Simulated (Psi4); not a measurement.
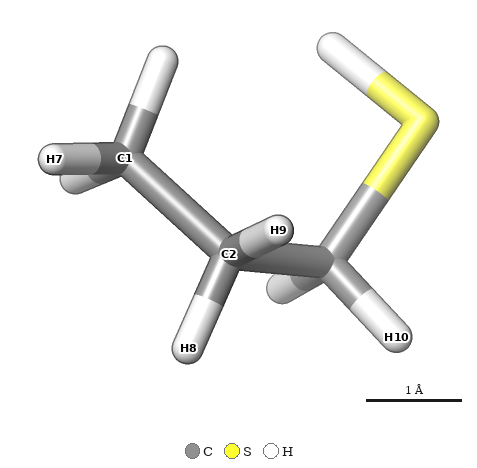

*The structure (stick view, seen at a tilt; atoms are numbered from 1 in the order of the input).*

Bond lengths as drawn: C–C 1.52 Å, C–H 1.09 to 1.10 Å, C–S 1.81 Å and H–S 1.34 Å.

# Single-point calculation, with input and output: C₃H₈S

C₃H₈S, SMILES CCCS, computed with HSE06/def2-SVP, RKS (Psi4 1.11).

The geometry comes from this level: PBE0-D4/def2-TZVP.

**Output**
```
=> Loading Basis Set <=

    Name: DEF2-SVP
    Role: ORBITAL
    Keyword: BASIS

         ---------------------------------------------------------
                                   SCF
                              RKS Reference
                        1 Threads,   1525 MiB Core
         ---------------------------------------------------------

  ==> Geometry <==

    Molecular point group: c1
    Full point group: C1

    Geometry (in Angstrom), charge = 0, multiplicity = 1:

       Center              X                  Y                   Z               Mass
    ------------   -----------------  -----------------  -----------------  -----------------
         C           -1.283300000000    -0.379200000000    -0.272800000000    12.000000000000
         C            0.045200000000    -0.724800000000     0.373600000000    12.000000000000
         C            1.180600000000     0.206600000000    -0.015700000000    12.000000000000
         S            1.010700000000     1.918500000000     0.559900000000    31.972071174400
         H           -1.199600000000    -0.359800000000    -1.363700000000     1.007825032230
         H           -1.640700000000     0.599300000000     0.056300000000     1.007825032230
         H           -2.049500000000    -1.112000000000    -0.012100000000     1.007825032230
         H            0.337600000000    -1.742000000000     0.086700000000     1.007825032230
         H           -0.058900000000    -0.723300000000     1.462800000000     1.007825032230
         H            2.117600000000    -0.129200000000     0.434600000000     1.007825032230
         H            1.332400000000     0.212800000000    -1.097800000000     1.007825032230
         H            0.025600000000     2.287900000000    -0.272500000000     1.007825032230

  Running in c1 symmetry.

  Rotational constants: A =      0.38454  B =      0.08231  C =      0.07351 [cm^-1]
  Rotational constants: A =  11528.21384  B =   2467.45442  C =   2203.71352 [MHz]
  Nuclear repulsion =  167.166507708797212

  Charge       = 0
  Multiplicity = 1
  Electrons    = 42
  Nalpha       = 21
  Nbeta        = 21

  ==> Algorithm <==

  SCF Algorithm Type is PK.
  DIIS enabled.
  MOM disabled.
  Fractional occupation disabled.
  Guess Type is SAD.
  Energy threshold   = 1.00e-09
  Density threshold  = 1.00e-08
  Integral threshold = 1.00e-12

  ==> Primary Basis <==

  Basis Set: DEF2-SVP
    Blend: DEF2-SVP
    Number of shells: 50
    Number of basis functions: 100
    Number of Cartesian functions: 104
    Spherical Harmonics?: true
    Max angular momentum: 2

  ==> DFT Potential <==

   => LibXC <=

    Version 7.1.2

   => Composite Functional: HSE06 <=

    HSE06 Hyb-GGA Exchange-Correlation Functional

    Deriv               =              1
    GGA                 =           TRUE
    Meta                =          FALSE

    Exchange Hybrid     =           TRUE
    MP2 Hybrid          =          FALSE

   => Exchange Functionals <=

    1.0000   short-range part of the PBE (default w=0 gives PBEh) [omega = 0.1100]
    -0.2500   short-range part of the PBE (default w=0 gives PBEh) [omega = 0.1100]

   => Exact (HF) Exchange <=

    -0.2500            HF,LR [omega = 0.1100]
    0.2500               HF

   => Correlation Functionals <=

    1.0000   Perdew, Burke & Ernzerhof

   => LibXC Density Thresholds  <==

    XC_HYB_GGA_XC_HSE06:  1.00E-15

   => Molecular Quadrature <=

    Radial Scheme          =       TREUTLER
    Pruning Scheme         =           NONE
    Nuclear Scheme         =       TREUTLER

    Blocking Scheme        =         OCTREE
    BS radius alpha        =              1
    Pruning alpha          =              1
    Radial Points          =             99
    Spherical Points       =            590
    Total Points           =         653149
    Total Blocks           =           4627
    Max Points             =            256
    Max Functions          =             99
    Weights Tolerance      =       1.00E-15

  ==> Integral Setup <==

  Using in-core PK algorithm.
   Calculation information:
      Number of atoms:                  12
      Number of AO shells:              50
      Number of primitives:             94
      Number of atomic orbitals:       104
      Number of basis functions:       100

      Integral cutoff                 1.00e-12
      Number of threads:                 1

  Performing in-core PK
  Using 38261325 doubles for integral storage.
  We computed 773338 shell quartets total.
  Whereas there are 813450 unique shell quartets.

  Computing range-separated integrals for PK
  We computed 773338 wK shell quartets total.
  Whereas there are 813450 wK unique shell quartets.

  ==> DiskJK: Disk-Based J/K Matrices <==

    J tasked:                  Yes
    K tasked:                  Yes
    wK tasked:                 Yes
    Omega:               1.100E-01
    Memory [MiB]:              762
    Schwarz Cutoff:          1E-12

  Cached 20.0% of DFT collocation blocks in 0.313 [GiB].

  Minimum eigenvalue in the overlap matrix is 2.7483194727E-03.
  Reciprocal condition number of the overlap matrix is 4.3344269127E-04.
    Using symmetric orthogonalization.

  ==> Pre-Iterations <==

  SCF Guess: Superposition of Atomic Densities via on-the-fly atomic UHF (no occupation information).

   -------------------------
    Irrep   Nso     Nmo
   -------------------------
     A        100     100
   -------------------------
    Total     100     100
   -------------------------

  ==> Iterations <==

                        Total Energy        Delta E     RMS |[F,P]|

   @RKS iter SAD:  -516.45650090890001   -5.16457e+02   0.00000e+00
   @RKS iter   1:  -516.50891742929002   -5.24165e-02   7.84896e-03 ADIIS/DIIS
   @RKS iter   2:  -516.28200652143130    2.26911e-01   9.95150e-03 ADIIS/DIIS
   @RKS iter   3:  -516.85035335359521   -5.68347e-01   8.48454e-04 ADIIS/DIIS
   @RKS iter   4:  -516.85355516058371   -3.20181e-03   3.97029e-04 ADIIS/DIIS
   @RKS iter   5:  -516.85438004261357   -8.24882e-04   1.00283e-04 ADIIS/DIIS
   @RKS iter   6:  -516.85443010149368   -5.00589e-05   1.72870e-05 DIIS
   @RKS iter   7:  -516.85443168285315   -1.58136e-06   5.41620e-06 DIIS
   @RKS iter   8:  -516.85443186248563   -1.79632e-07   9.83552e-07 DIIS
   @RKS iter   9:  -516.85443185719578    5.28985e-09   2.43572e-07 DIIS
   @RKS iter  10:  -516.85443185748886   -2.93085e-10   4.42417e-08 DIIS
   @RKS iter  11:  -516.85443185749966   -1.08002e-11   9.62174e-09 DIIS
  Energy and wave function converged.

  ==> Post-Iterations <==

   Electrons on quadrature grid:
      Ntotal   =   42.0000020662 ; deviation = 2.066e-06

    Orbital Energies [Eh]
    ---------------------

    Doubly Occupied:

       1A    -88.981175     2A    -10.246551     3A    -10.220771
       4A    -10.211301     5A     -7.975447     6A     -5.916643
       7A     -5.913080     8A     -5.906215     9A     -0.815284
      10A     -0.738186    11A     -0.658218    12A     -0.575625
      13A     -0.472842    14A     -0.454376    15A     -0.412866
      16A     -0.404924    17A     -0.358290    18A     -0.344251
      19A     -0.337953    20A     -0.313289    21A     -0.228193

    Virtual:

      22A      0.027602    23A      0.062872    24A      0.070769
      25A      0.095971    26A      0.101182    27A      0.129979
      28A      0.137154    29A      0.148878    30A      0.151613
      31A      0.200546    32A      0.235630    33A      0.352912
      34A      0.386972    35A      0.409858    36A      0.420399
      37A      0.438233    38A      0.456053    39A      0.494191
      40A      0.566954    41A      0.602243    42A      0.612829
      43A      0.635489    44A      0.639424    45A      0.645947
      46A      0.654670    47A      0.657690    48A      0.684101
      49A      0.695150    50A      0.697782    51A      0.717635
      52A      0.724752    53A      0.745682    54A      0.768371
      55A      0.781301    56A      0.862738    57A      0.876635
      58A      1.005300    59A      1.021084    60A      1.055602
      61A      1.115939    62A      1.182795    63A      1.209145
      64A      1.291033    65A      1.363492    66A      1.499855
      67A      1.537645    68A      1.555994    69A      1.586093
      70A      1.640937    71A      1.731831    72A      1.745689
      73A      1.771266    74A      1.778066    75A      1.798767
      76A      1.829388    77A      1.840936    78A      1.851885
      79A      1.872101    80A      1.899787    81A      1.948894
      82A      1.998783    83A      2.069844    84A      2.154995
      85A      2.222801    86A      2.236539    87A      2.314157
      88A      2.360962    89A      2.407485    90A      2.457390
      91A      2.554543    92A      2.571552    93A      2.611100
      94A      2.742763    95A      2.849043    96A      2.921059
      97A      2.938706    98A      2.980361    99A      3.042853
     100A      3.074051

    Final Occupation by Irrep:
              A
    DOCC [    21 ]
    NA   [    21 ]
    NB   [    21 ]

  @RKS Final Energy:  -516.85443185749966

   => Energetics <=

    Nuclear Repulsion Energy =            167.1665077087972122
    One-Electron Energy =               -1040.3592474241238506
    Two-Electron Energy =                 390.8199632629676330
    DFT Exchange-Correlation Energy =     -34.4816554051406143
    Empirical Dispersion Energy =           0.0000000000000000
    VV10 Nonlocal Energy =                  0.0000000000000000
    Total Energy =                       -516.8544318574996623

Computation Completed

Properties will be evaluated at   0.000000,   0.000000,   0.000000 [a0]

Properties computed using the SCF density matrix

 Multipole Moments:

 ------------------------------------------------------------------------------------
     Multipole            Electronic (a.u.)      Nuclear  (a.u.)        Total (a.u.)
 ------------------------------------------------------------------------------------

 L = 1.  Multiply by 2.5417464519 to convert [e a0] to [Debye]
 Dipole X            :        -27.9730688           27.7613996           -0.2116692
 Dipole Y            :        -46.4753215           46.0059494           -0.4693721
 Dipole Z            :        -16.9295624           16.5602370           -0.3693254
 Magnitude           :                                                    0.6336524

 ------------------------------------------------------------------------------------

	total time  =         84 seconds =       1.40 minutes

Properties will be evaluated at   0.000000,   0.000000,   0.000000 [a0]

Properties computed using the HSE06 density matrix

 Multipole Moments:

 ------------------------------------------------------------------------------------
     Multipole            Electronic (a.u.)      Nuclear  (a.u.)        Total (a.u.)
 ------------------------------------------------------------------------------------

 L = 1.  Multiply by 2.5417464519 to convert [e a0] to [Debye]
 Dipole X            :        -27.9730688           27.7613996           -0.2116692
 Dipole Y            :        -46.4753215           46.0059494           -0.4693721
 Dipole Z            :        -16.9295624           16.5602370           -0.3693254
 Magnitude           :                                                    0.6336524

 ------------------------------------------------------------------------------------
  Lowdin Charges: (a.u.)
   Center  Symbol    Alpha    Beta     Spin     Total
       1     C     3.03785  3.03785  0.00000 -0.07570
       2     C     3.03313  3.03313  0.00000 -0.06627
       3     C     3.07501  3.07501  0.00000 -0.15002
       4     S     7.93676  7.93676  0.00000  0.12648
       5     H     0.48745  0.48745  0.00000  0.02509
       6     H     0.48929  0.48929  0.00000  0.02141
       7     H     0.48426  0.48426  0.00000  0.03148
       8     H     0.48545  0.48545  0.00000  0.02910
       9     H     0.48600  0.48600  0.00000  0.02801
      10     H     0.48358  0.48358  0.00000  0.03285
      11     H     0.48755  0.48755  0.00000  0.02490
      12     H     0.51367  0.51367  0.00000 -0.02734

  Total alpha = 21.00000, Total beta = 21.00000, Total charge =  0.00000

  Wiberg Bond Indices using Orthogonal Lowdin Orbitals:

  Irrep: 1 Size: 12 x 12

                 1                   2                   3                   4                   5

    1     0.00000000000000     1.06310676350135     0.05015893545724     0.01253167222981     0.96098061432309
    2     1.06310676350135     0.00000000000000     1.06219475934097     0.06622193614093     0.03937956213838
    3     0.05015893545724     1.06219475934097     0.00000000000000     1.14994373628111     0.00603579237216
    4     0.01253167222981     0.06622193614093     1.14994373628111     0.00000000000000     0.00103509426771
    5     0.96098061432309     0.03937956213838     0.00603579237216     0.00103509426771     0.00000000000000
    6     0.95794776549902     0.04029058710618     0.00469485425851     0.01672513368115     0.03282291523961
    7     0.95817350923935     0.04313260585143     0.01231390939790     0.00131473994685     0.03311142356928
    8     0.04019290381074     0.92924918805263     0.04433889979484     0.02150670221838     0.00341774915238
    9     0.03978721108871     0.93606068455229     0.04106468458996     0.01376896418682     0.01339901381073
   10     0.01142248130481     0.04407681015215     0.95166639783090     0.03990104746949     0.00057718105910
   11     0.00604002562390     0.04155984076649     0.95351210638103     0.04264246940507     0.00264757278463
   12     0.00435398914068     0.00271175122145     0.02988310875146     1.07731461088139     0.00013060958640

                 6                   7                   8                   9                  10

    1     0.95794776549902     0.95817350923935     0.04019290381074     0.03978721108871     0.01142248130481
    2     0.04029058710618     0.04313260585143     0.92924918805263     0.93606068455229     0.04407681015215
    3     0.00469485425851     0.01231390939790     0.04433889979484     0.04106468458996     0.95166639783090
    4     0.01672513368115     0.00131473994685     0.02150670221838     0.01376896418682     0.03990104746949
    5     0.03282291523961     0.03311142356928     0.00341774915238     0.01339901381073     0.00057718105910
    6     0.00000000000000     0.03358369690635     0.01335949805682     0.00409700145223     0.00051223945288
    7     0.03358369690635     0.00000000000000     0.00379168172955     0.00310619854585     0.00137461671596
    8     0.01335949805682     0.00379168172955     0.00000000000000     0.03343686369527     0.00399818225031
    9     0.00409700145223     0.00310619854585     0.03343686369527     0.00000000000000     0.00340816146770
   10     0.00051223945288     0.00137461671596     0.00399818225031     0.00340816146770     0.00000000000000
   11     0.00036800463217     0.00060259071627     0.00311380850091     0.01374750710775     0.03543720946916
   12     0.00504181302406     0.00054409418564     0.00047165671034     0.00031815602719     0.00987964336075

                11                  12

    1     0.00604002562390     0.00435398914068
    2     0.04155984076649     0.00271175122145
    3     0.95351210638103     0.02988310875146
    4     0.04264246940507     1.07731461088139
    5     0.00264757278463     0.00013060958640
    6     0.00036800463217     0.00504181302406
    7     0.00060259071627     0.00054409418564
    8     0.00311380850091     0.00047165671034
    9     0.01374750710775     0.00031815602719
   10     0.03543720946916     0.00987964336075
   11     0.00000000000000     0.00431939074949
   12     0.00431939074949     0.00000000000000

  Atomic Valences:

 #  #
 Irrep: 1
      1:    4.104695871218708
      2:    4.267984488824254
      3:    4.305807184456073
      4:    2.442906106708712
      5:    1.093537528303459
      6:    1.109443509308986
      7:    1.091049066804446
      8:    1.096877133972174
      9:    1.102194446524506
     10:    1.102253970533227
     11:    1.103990526136880
     12:    1.134968823638852
```

**Standard output**
```
E = -516.854431857
```

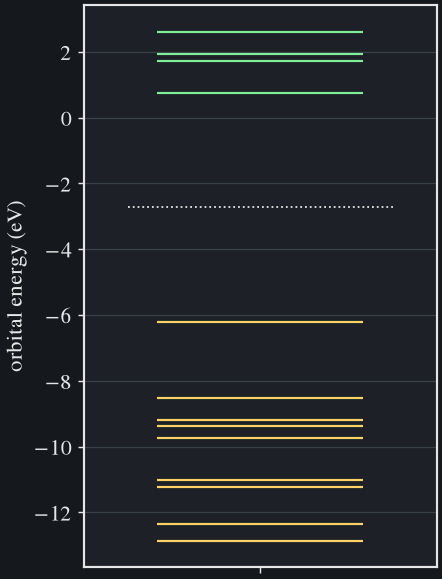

*Orbital energies near the frontier; the dotted line parts filled from empty levels, and levels within 0.02 eV of each other stand side by side.*

Highest filled −6.21 eV, lowest empty 0.75 eV, 6.96 eV apart.

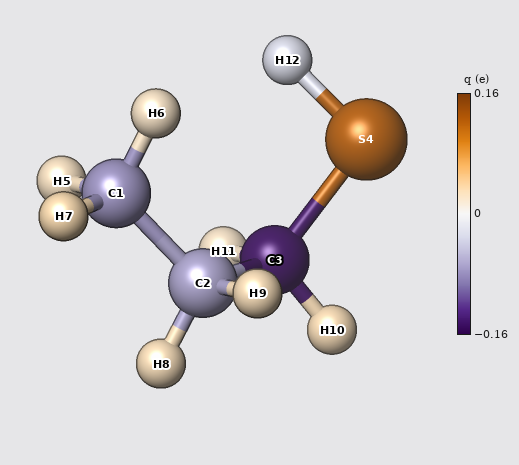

*Löwdin charges, as the colour of each atom (ball-and-stick view, seen at a tilt; atoms are numbered from 1 in the order of the input).*

By element: C −0.15 to −0.07, S +0.13 and H −0.03 to +0.03 e.

This output came from the following input.

**The input (calc.py)**
```python
import psi4

psi4.set_memory('1600 MB')
psi4.set_num_threads(1)
psi4.core.set_output_file('run.log', False)

with open('c3h8s.xyz') as f:
    atoms = ''.join(f.readlines()[2:])
mol = psi4.geometry('0 1\n' + atoms + 'symmetry c1\nno_reorient\nno_com')

options = {'basis': 'def2-SVP', 'puream': True, 'e_convergence': 1e-09, 'd_convergence': 1e-08, 'scf_type': 'pk', 'dft_radial_points': 99, 'dft_spherical_points': 590}
psi4.set_options(options)

e, wfn = psi4.energy("hse06", return_wfn=True)
psi4.oeprop(wfn, "LOWDIN_CHARGES", "WIBERG_LOWDIN_INDICES", "DIPOLE", title="HSE06")
print('E =', round(e, 9))
```

**File c3h8s.xyz**
```
12
C3H8S
C     -1.283300    -0.379200    -0.272800
C      0.045200    -0.724800     0.373600
C      1.180600     0.206600    -0.015700
S      1.010700     1.918500     0.559900
H     -1.199600    -0.359800    -1.363700
H     -1.640700     0.599300     0.056300
H     -2.049500    -1.112000    -0.012100
H      0.337600    -1.742000     0.086700
H     -0.058900    -0.723300     1.462800
H      2.117600    -0.129200     0.434600
H      1.332400     0.212800    -1.097800
H      0.025600     2.287900    -0.272500
```

Launch command:
```bash
python calc.py
```

**Summary**

| quantity | value |
| --- | --- |
| outcome | converged |
| total energy | −516.854432 hartree |
| basis functions | 100 |
| HOMO | −6.21 eV |
| LUMO | 0.75 eV |
| dipole moment | 1.61 D |
| hardware | 1 thread of Intel Xeon @ 2.50GHz (Skylake/Cascade Lake), 16 GiB of memory available, shared host |
| wall time | 85 s |
| peak memory | 0.86 GiB |
